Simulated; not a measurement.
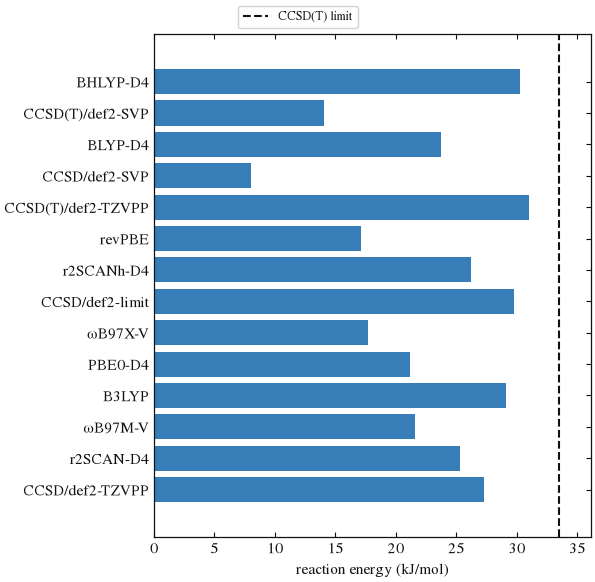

Electronic reaction energy of CH₄ClFSSi (C[Si](F)(S)Cl) + TiCl₃F ([F][Ti]([Cl])([Cl])[Cl]) → CH₄Cl₂SSi (C[Si](S)(Cl)Cl) + TiCl₂F₂ ([F][Ti]([F])([Cl])[Cl]) (SMILES in brackets) at several levels (functionals in def2-TZVPP unless a basis is named), isolated molecules at PBE0-D4 triple-zeta geometries, minima by their frequencies, no zero-point or thermal terms. The line is frozen-core CCSD(T) at the basis limit (MP2 extrapolated from triple and quadruple zeta, plus CCSD(T) less MP2 in a smaller set). No dispersion term is added to revPBE and B3LYP. The distance of CCSD(T)/def2-SVP, CCSD/def2-SVP, CCSD(T)/def2-TZVPP and CCSD/def2-TZVPP to the limit includes basis error.

Question: Which level comes closest to the line (CCSD(T) limit), and which misses most?

Answer: Closest CCSD(T)/def2-TZVPP (31.0 kJ/mol), against 33.5 kJ/mol; farthest CCSD/def2-SVP (8.0 kJ/mol).

Question: Give the values.

Answer:
| level | kJ/mol | less CCSD(T) limit |
| --- | --- | --- |
| BHLYP-D4 | 30.3 | −3.2 |
| CCSD(T)/def2-SVP | 14.0 | −19.5 |
| BLYP-D4 | 23.8 | −9.7 |
| CCSD/def2-SVP | 8.0 | −25.4 |
| CCSD(T)/def2-TZVPP | 31.0 | −2.5 |
| revPBE | 17.1 | −16.4 |
| r2SCANh-D4 | 26.2 | −7.2 |
| CCSD/def2-limit | 29.8 | −3.7 |
| ωB97X-V | 17.7 | −15.8 |
| PBE0-D4 | 21.1 | −12.3 |
| B3LYP | 29.1 | −4.4 |
| ωB97M-V | 21.6 | −11.9 |
| r2SCAN-D4 | 25.3 | −8.2 |
| CCSD/def2-TZVPP | 27.3 | −6.2 |
| CCSD(T) limit | 33.5 | 0.0 |

Known limits of this run: no scalar relativity up to krypton; outer-core shells are correlated without core-valence functions, which makes the correlated values less sure.
